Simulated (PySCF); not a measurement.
**CCSDTQ/STO-3G run of AlH3F− (SMILES [H][Al-]([H])([H])[F])**

Aim: the energy change on altering one bond length of AlH3F− at CCSDTQ/STO-3G, from 2 runs. The job is set up through a Python script.

The calculation is run with PySCF 2.14.0.

13 further runs of the same task are left out: 1 that didn't finish, 12 set aside as unsound or not needed.

### 1 The molecule

AlH3F−: 5 atoms, total charge -1, spin state singlet. As SMILES, `[H][Al-]([H])([H])[F]`. The shape comes from GFN2-xTB, which is rough for such elements, and wasn't checked as a minimum.

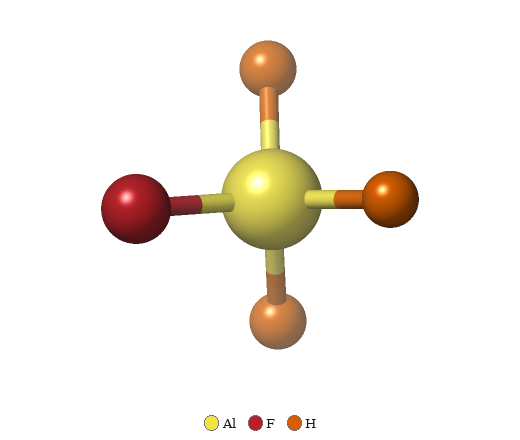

The structure, seen from a chosen angle (aluminium yellow, fluorine red, hydrogen orange).

### 2 A single-point energy at CCSDTQ/STO-3G

Input file input.py:

```python
# [AlFH3]-
from pyscf import gto, scf, cc

mol = gto.M(
    atom='''
Al    -0.001077     0.000397    -0.070940
F      0.021618    -0.036566     3.133053
H      2.891054     0.021713    -1.039954
H     -1.463706     2.518287    -0.982336
H     -1.447889    -2.503830    -1.039803
''',
    spin=0,
    max_memory=1860,
    basis='sto-3g',
    charge=-1,
    verbose=3,
    unit='bohr',
)

mf = scf.RHF(mol)
mf.conv_tol = 1e-10
mf.kernel()
if not mf.converged:
    mf = mf.newton().run(mf.mo_coeff, mf.mo_occ)

mycc = cc.CCSDTQ(mf, frozen=6)
mycc.kernel()
energy = mycc.e_tot
print(f'total energy: {energy:.8f} hartree')
```

Command:

```console
$ OMP_NUM_THREADS=1 python input.py
```

The program printed:

```text
converged SCF energy = -338.664556175639
_make_eris_incore_RCCSDTQ
RCCSDTQ converged
E(RCCSDTQ) = -338.72840715314   E_corr = -0.06385097750137256
E_corr(same-spin) = -0.00331033964424941
E_corr(oppo-spin) = -0.0605406378571232
total energy: -338.72840715 hartree
```

Wall time 4.2 s (1 thread of Arm Neoverse V2, shared host); peak memory 0.12 GiB.

### 3 The distorted shape

Input file input.py:

```python
from pyscf import gto, scf, cc

mol = gto.M(
    atom='''
Al   1.392602  -2.398111   0.830576
F    1.404612  -2.417671   2.526056
H    2.923052  -2.386831   0.317796
H   -0.774560   1.332620  -0.519830
H    0.626982  -3.723291   0.317876
''',
    max_memory=1860,
    basis='sto-3g',
    verbose=3,
    charge=-1,
)

myscf = scf.RHF(mol)
myscf.conv_tol = 1e-10
myscf.kernel()
if not myscf.converged:
    myscf = myscf.newton().run(myscf.mo_coeff, myscf.mo_occ)

mycc = cc.CCSDTQ(myscf, frozen=6)
mycc.kernel()
e_final = mycc.e_tot
print('Final energy', e_final)
```

Command:

```console
$ OMP_NUM_THREADS=1 python input.py
```

The program printed:

```text
converged SCF energy = -338.367310682954
_make_eris_incore_RCCSDTQ
RCCSDTQ converged
E(RCCSDTQ) = -338.433507107837   E_corr = -0.06619642488347816
E_corr(same-spin) = -0.00754464795614644
E_corr(oppo-spin) = -0.0586517769273317
Final energy -338.43350710783704
```

Wall time 9.6 s (1 thread of Arm Neoverse V2, shared host); peak memory 0.12 GiB.

### 4 Summary of results

Level: CCSDTQ/STO-3G, 6 core orbitals frozen.

| quantity | value |
| --- | --- |
| first shape: total energy | -338.72841 Eh |
| first shape: HOMO energy (Hartree–Fock orbitals) | -0.99 eV |
| first shape: LUMO energy (Hartree–Fock orbitals) | 22.08 eV |
| first shape: HOMO–LUMO gap (to an unbound level, set by the basis) | 23.07 eV |
| first shape: correlation energy (6 core orbitals frozen) | -63.9 mEh |
| first shape: T1 diagnostic | 0.008 |
| distorted shape: total energy | -338.43351 Eh |
| distorted shape: HOMO energy (Hartree–Fock orbitals) | 6.21 eV |
| distorted shape: LUMO energy (Hartree–Fock orbitals) | 9.96 eV |
| distorted shape: HOMO–LUMO gap (to an unbound level, set by the basis) | 3.75 eV |
| distorted shape: correlation energy (6 core orbitals frozen) | -66.2 mEh |
| distorted shape: T1 diagnostic | 0.097 |
| energy change with the Al1–H4 bond stretched from 1.615 to 4.521 Å | 8.025 eV |

What this shows: With the Al1–H4 bond stretched from 1.615 to 4.521 Å the energy rises by 8.02 eV (774 kJ/mol). The first shape isn't relaxed at this level, so the change isn't measured from a minimum. The minimal basis adds a large error of its own. Mulliken charges (distorted shape) of the mean-field density run from -0.83 on H4 to +0.87 on Al1; they depend strongly on the basis. The HOMO (distorted shape) lies at positive energy, 6.21 eV: the electron is unbound at this level or held by a compact basis; values depend on the basis.
